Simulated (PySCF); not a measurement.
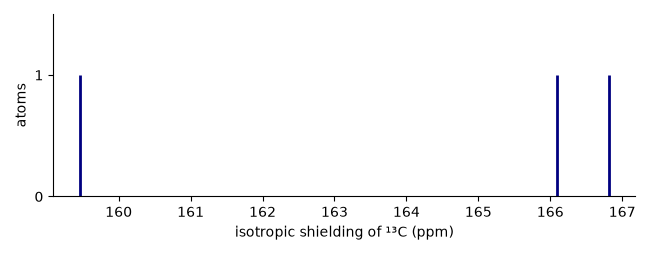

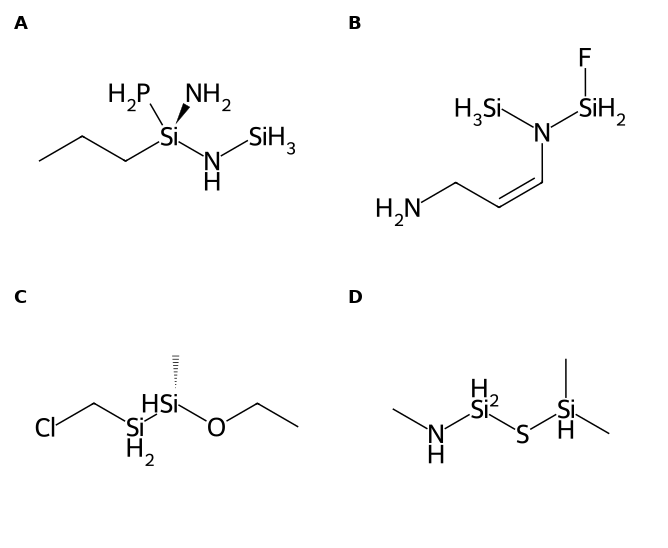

The sticks are computed shieldings of one of the molecules, for one fixed geometry (GFN2-xTB) with near-equal lines merged to their mean. Low shielding means a high chemical shift. Method: GIAO PBE0/pcSseg-1 NMR shielding, non-relativistic, gas phase (PySCF 2.14.0).

**Match the spectrum to a structure.**

A, `CCC[Si@](N)(P)N[SiH3]`. Its 3 C atoms give lines at 159.5, 166.1, 166.8 ppm.

The geometry is semi-empirical. Around P, Si such bond lengths and angles can be off by a tenth of an ångström or more and by several degrees, and values that hang on the shape move with them.

Run times: 4 timed runs behind this (PBE0/pcSseg-1 NMR shielding; inputs of 19 to 23 atoms) took 34 to 44 s of wall time each, on one thread of various Intel Xeon processors. The hosts were shared, so the times are rough.
